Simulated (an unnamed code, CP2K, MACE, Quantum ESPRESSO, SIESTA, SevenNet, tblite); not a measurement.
# How stiff is Cu/Rh superlattice along [001] (64 atoms)? Programs compared

Aim: pressure against volume for Cu/Rh superlattice along [001] (64 atoms), with plane waves as the reference.

The results are calculated values.

In doubt: a PseudoDojo file used here is known to give poor structures and forces (SIESTA), which bears on pressures, cells, forces and phonons.

## (1) The cell

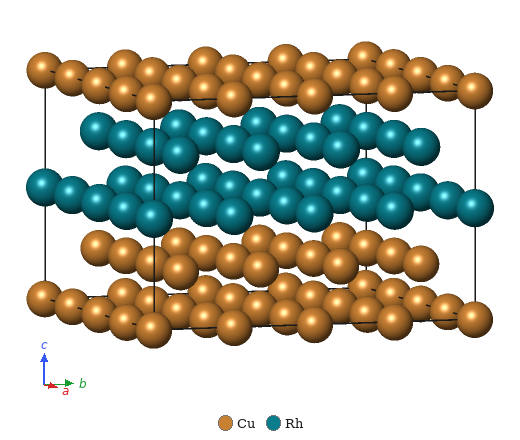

The cell (copper orange, rhodium blue). Some periodic images of atoms are drawn too.

The cell holds 64 atoms (32 Cu and 32 Rh), with edges of 10.76, 10.76 and 7.29 Å. Recipe: fcc lattice with in-plane constant 3.803 Å; 1 period of Cu and 1 of Rh along [001], 4 x 4 in-plane cells; the two parts stretched along z by 0.9177 and 1.0; not relaxed, displaced by a Gaussian of 0.02 Å. Then the atoms were relaxed with MACE MPA-0 medium in the fixed cell. Regions: Cu, 32 atoms; Rh, 32 atoms.

Neighbours by pair of elements; one cutoff, the widest of the pairs' first minima of g(r), serves all pairs of this metal:

| pair A-B | cutoff (Å) | bonds | mean length (Å) | spread (Å) | shortest (Å) | B about A | A about B |
| --- | --- | --- | --- | --- | --- | --- | --- |
| Cu-Cu | 3.08 | 128 | 2.62 | 0.07 | 2.54 | 8 | 8 |
| Cu-Rh | 3.08 | 128 | 2.66 | 0.003 | 2.65 | 4 | 4 |
| Rh-Rh | 3.08 | 128 | 2.68 | 0.011 | 2.66 | 8 | 8 |

## (2) The reference input

Quantum ESPRESSO 7.5: Kohn-Sham DFT, PBE, SSSP efficiency 1.3.0 pseudopotentials, plane waves. Its input, pw.in, for the unchanged cell:

```
&control
  calculation = 'scf'
  pseudo_dir = './pseudo'
  outdir = './tmp'
  disk_io = 'none'
  tprnfor = .true.
  tstress = .true.
/
&system
  ibrav = 0
  nat = 64
  ntyp = 2
  ecutwfc = 60
  ecutrho = 480
  nosym = .true.
  occupations = 'smearing'
  smearing = 'fd'
  degauss = 0.003675
/
&electrons
  conv_thr = 3.2e-07
  electron_maxstep = 100
  mixing_beta = 0.2
  mixing_mode = 'local-TF'
  diagonalization = 'david'
/
ATOMIC_SPECIES
Cu 63.546 Cu.upf
Rh 102.906 Rh.upf
CELL_PARAMETERS angstrom
10.75651 0.00000 0.00000
0.00000 10.75651 0.00000
0.00000 0.00000 7.29301
ATOMIC_POSITIONS crystal
Cu 0.99944 0.99916 0.99754
Cu 0.25061 0.00042 0.99765
Cu 0.49997 0.00001 0.99785
Cu 0.74975 0.00026 0.99749
[... 58 atom lines left out ...]
Rh 0.62499 0.87472 0.74260
Rh 0.87493 0.87463 0.74211
K_POINTS gamma
```

```console
$ OMP_NUM_THREADS=1 mpirun -np 4 pw.x -in pw.in > output.txt
```

Elapsed: 6.9 min, on 4 MPI ranks of Arm Neoverse N1, shared host; peak memory 3.2 GiB; 28 min of CPU time.

It converged with an r.m.s. force component of 0.035 eV/Å and a pressure of 0.31 GPa.

## (3) The levels

Every level solves the same cells as single points. CPU time is summed over a level's finished runs, on a host shared with the other runs, so it is rough; the force column is the median over cells of the r.m.s. difference of force components from the reference.

| level | basis or training data | k-points | runs finished | CPU time | peak memory (GiB) | force difference (meV/Å) |
| --- | --- | --- | --- | --- | --- | --- |
| QE, PBE | plane waves, SSSP efficiency, 60/480 Ry | Γ | 3 of 3 | 80 min | 3.3 | reference |
| CP2K double zeta, PBE | DZVP-MOLOPT-SR, GTH-PBE potentials, 800 Ry | Γ | 3 of 3 | - | - | 22 |
| SIESTA DZP, PBE | DZP orbitals, shift 0.01 Ry, mesh 500 Ry | Γ | 3 of 3 | - | - | 25 |
| tblite GFN1-xTB | tight binding with its own dispersion term | Γ | 3 of 3 | - | - | 221 |
| MACE MPA-0 medium | trained on PBE(+U) plane-wave data | - | 3 of 3 | - | - | 31 |
| SevenNet l3i5 | trained on PBE(+U) plane-wave data | - | 3 of 3 | - | - | 460 |

The reference's own r.m.s. force component runs from 23 to 80 meV/Å over these cells. MACE MPA-0 medium relaxed the atoms, so in the cells that it relaxed its own forces are small, and its entry isn't an independent test there.

## (4) Pressure against volume

The cell is scaled evenly with fractional positions held. The unchanged volume is 13.185 Å³ an atom. Pressures in GPa:

| level | -3 % | 0 | +3 % |
| --- | --- | --- | --- |
| QE, PBE | 6.63 | 0.31 | -4.87 |
| CP2K double zeta, PBE | 9.67 | 3.22 | -2.22 |
| SIESTA DZP, PBE | 4.90 | -1.27 | -6.44 |
| tblite GFN1-xTB | 13.36 | 7.77 | 3.10 |
| MACE MPA-0 medium | 6.87 | 0.55 | -4.61 |
| SevenNet l3i5 | 11.39 | 4.56 | -1.67 |

Energy less that of the unchanged cell at the same level, in meV an atom:

| level | -3 % | +3 % |
| --- | --- | --- |
| QE, PBE | 9.35 | 4.72 |
| CP2K double zeta, PBE | 15.68 | -1.04 |
| SIESTA DZP, PBE | 4.12 | 9.65 |
| tblite GFN1-xTB | 25.84 | -13.23 |
| MACE MPA-0 medium | 8.90 | 5.24 |
| SevenNet l3i5 | 19.59 | -3.41 |

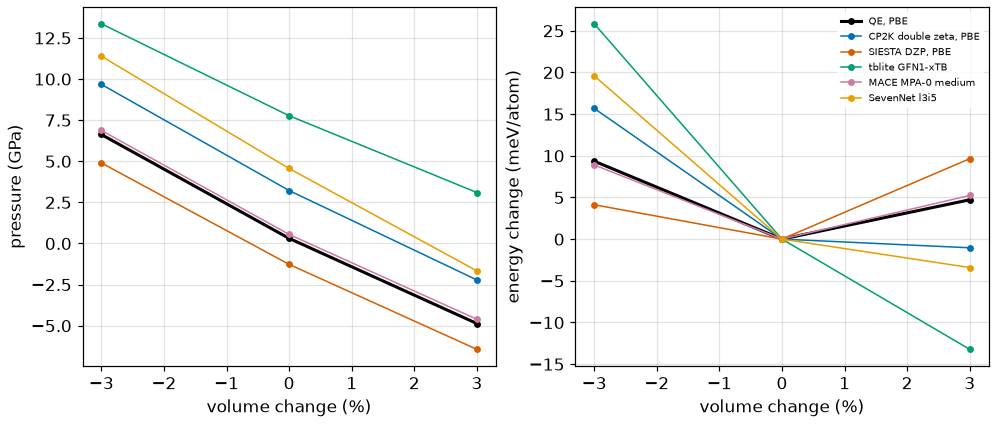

Pressure and energy against volume, by level.

## (5) Moduli

From the three volumes nearest the unchanged one: B from the slope of pressure against ln V and from the curvature of the energy, the pressure that the slope of the energy implies, and the volume change at which the printed pressure crosses zero (a dash if it doesn't within the range).

| level | B from pressures (GPa) | B from energies (GPa) | printed pressure (GPa) | pressure from energies (GPa) | zero pressure at (%) |
| --- | --- | --- | --- | --- | --- |
| QE, PBE | 191.7 | 190.0 | 0.31 | 0.94 | +0.2 |
| CP2K double zeta, PBE | 198.3 | 197.7 | 3.22 | 3.39 | +1.8 |
| SIESTA DZP, PBE | 189.0 | 186.0 | -1.27 | -1.12 | -0.6 |
| tblite GFN1-xTB | 171.1 | 170.3 | 7.77 | 7.91 | - |
| MACE MPA-0 medium | 191.5 | 190.8 | 0.55 | 0.74 | +0.3 |
| SevenNet l3i5 | 217.6 | 218.5 | 4.56 | 4.66 | +2.2 |

As a check by hand on the reference: from -3 to +3 % the pressure falls by 11.50 GPa while ln V grows by 0.0600, a ratio of 191.6 GPa.

## (6) Findings

The plane-wave reference (PBE) gives a bulk modulus of 191.7 GPa from its pressures, at a volume where its pressure is 0.31 GPa; that pressure crosses zero at +0.2 %. Other programs at PBE: CP2K double zeta, PBE 198.3 GPa (+3 %) and SIESTA DZP, PBE 189.0 GPa (-1 %); their pressures lie -1.58 to +2.91 GPa from the reference's. Learned potentials: MACE MPA-0 medium 191.5 GPa (+0 %) and SevenNet l3i5 217.6 GPa (+14 %); their pressures lie +0.24 to +4.25 GPa from the reference's.

Tight binding: tblite GFN1-xTB 171.1 GPa (-11 %); its pressure lies +7.46 GPa from the reference's. The moduli are read at one volume but at unlike pressures, and a cell under tension is as a rule softer than one under compression. All slopes lie within 14 % of the reference's, while the pressures at one volume spread over 9.0 GPa, so the levels would settle at unlike volumes. Moduli from the energies run from 170 to 218 GPa, within 10 % of those from pressures.

Caveats: Atoms are held in fractional coordinates, so these moduli are upper bounds to relaxed ones. Three points at finite strain give rough moduli, at the given volume rather than at zero pressure. Pressures at a fixed plane-wave cutoff or in a small atom-centred basis hold some basis error. The reference samples only Γ, in a cell whose shortest periodic width is 7 Å. The reference isn't exact: its cutoffs and mesh weren't converged further here. SIESTA's automatically made basis is far from complete, and its potentials were converted by us (checked for H, C, O, Si, Ge and Ca alone). The learned potentials mimic data converged in k, so the sampling error of the reference's coarse mesh counts against them here, while programs on the same mesh share it. CP2K warns in some runs that its smearing reaches the highest orbitals computed, so too few empty orbitals were added. Spin–orbit coupling is left out. The reference has no spin polarisation, so local moments can't form. Where levels are smeared, the DFT runs use Fermi–Dirac occupations at 580 K (0.05 eV), and energies are free energies.

[Logs are printed without paths, hosts, clocks, repeated set-up lines and the standing remarks that a program may print on its own settings, such as how far it seeks lower states.]

[Hosts, paths, dates, database ids (printed as entryN), source tags and the programs' standing remarks are cut or masked in the printed files.]
